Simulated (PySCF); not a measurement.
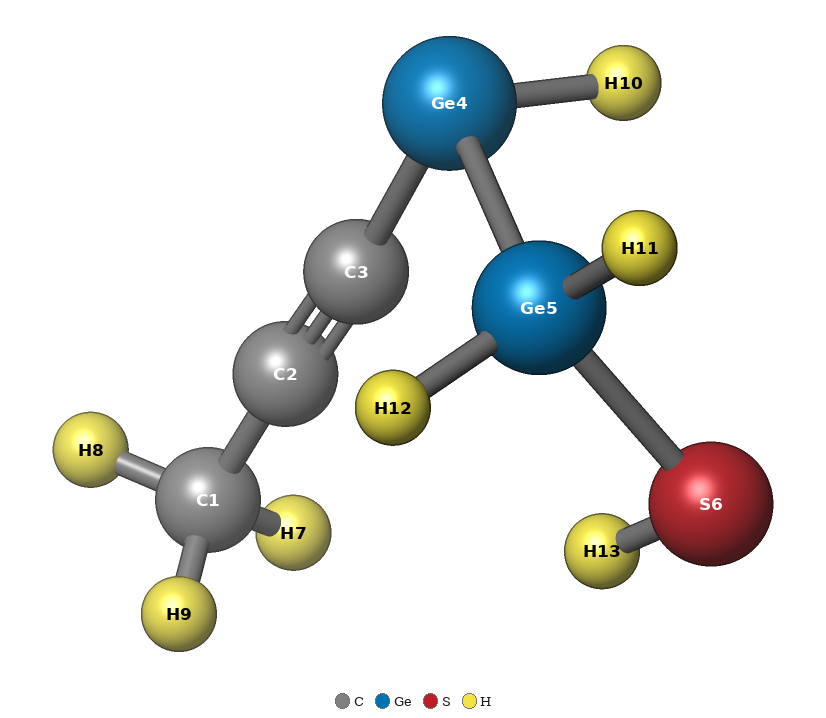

Charge 0, doublet. The geometry was computed by an optimisation with GFN2-xTB. No frequency run is at hand to confirm it as a minimum. Properties computed with UKS B3LYP, def2-TZVP-core on Ge, pcH-1 on C H S, non-relativistic (PySCF 2.14.0).

Give the isotropic hyperfine couplings (Fermi-contact term alone) of C1, C2, C3, S6, H7, H8, H9, H10, H11, H12, H13.

```json
{"atom": "C1", "isotope": "13C", "a_iso (MHz)": "−4.9"}
{"atom": "C2", "isotope": "13C", "a_iso (MHz)": "12.0"}
{"atom": "C3", "isotope": "13C", "a_iso (MHz)": "7.3"}
{"atom": "S6", "isotope": "33S", "a_iso (MHz)": "2.1"}
{"atom": "H7", "isotope": "1H", "a_iso (MHz)": "7.6"}
{"atom": "H8", "isotope": "1H", "a_iso (MHz)": "24.8"}
{"atom": "H9", "isotope": "1H", "a_iso (MHz)": "4.8"}
{"atom": "H10", "isotope": "1H", "a_iso (MHz)": "102.8"}
{"atom": "H11", "isotope": "1H", "a_iso (MHz)": "5.3"}
{"atom": "H12", "isotope": "1H", "a_iso (MHz)": "22.1"}
{"atom": "H13", "isotope": "1H", "a_iso (MHz)": "−1.7"}
```

The geometry is semi-empirical. Around Ge such bond lengths and angles can be off by a tenth of an ångström or more and by several degrees, and values that hang on the shape move with them.

The PySCF run behind this (13 atoms in its input) took 3.2 min of wall time on one thread of AMD EPYC 9B45, with a peak memory of 1.4 GiB. The host was shared, so the time is rough.
